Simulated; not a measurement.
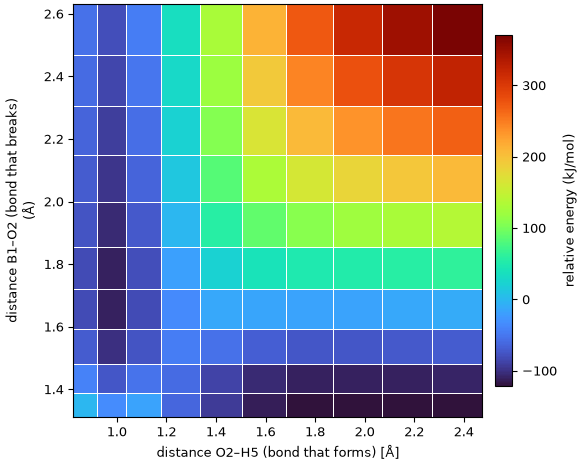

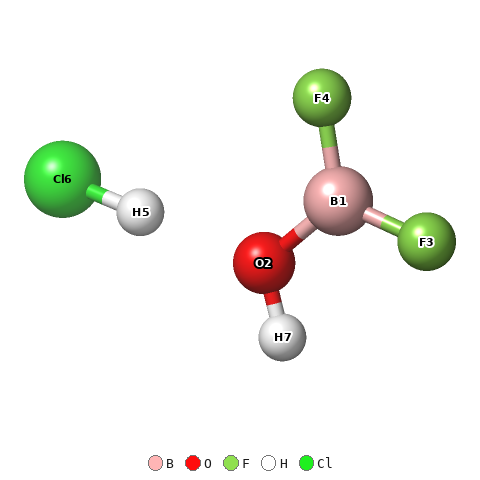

Energy landscape of the reacting system BClF2H2O (fragments BF₂HO + ClH where the first distance is long, BClF₂ + H₂O where the second is long). Coordinates scanned: (1) distance O2–H5 (bond that forms); (2) distance B1–O2 (bond that breaks). Relaxed at each point: all other coordinates. The scan uses a 10 × 10 grid. Points are written as (first, second). All energies are given in kJ/mol relative to a guessed transition structure relaxed with its forming and breaking bonds held. Energies and slopes of some neighbouring points disagree (a jump in structure or state, or too coarse a mesh). The reference is spin-restricted, so regions where a bond is pulled apart into radicals lie too high. These are results of an electronic-structure code, RKS PBE0-D4/def2-SVP, not measurements.

Drawn: one coloured cell a grid point. The second picture is the structure at the lowest point.

**What does the map say about the system?**

The lowest grid point is at (1.969 Å, 1.350 Å), −121 kJ/mol from a guessed transition structure relaxed with its forming and breaking bonds held. It lies on the edge of the grid, but the force there points inwards, so the minimum lies inside the range. Some other grid points that lie below all their computed neighbours, which need not make them true minima: (0.969 Å, 1.654 Å) (10 kJ/mol higher). The highest grid point, (2.373 Å, 2.550 Å), lies 492 kJ/mol above the lowest.

The whole map (100 points run) took 37 min on 1 thread of Arm Neoverse V1, with other jobs on the host.
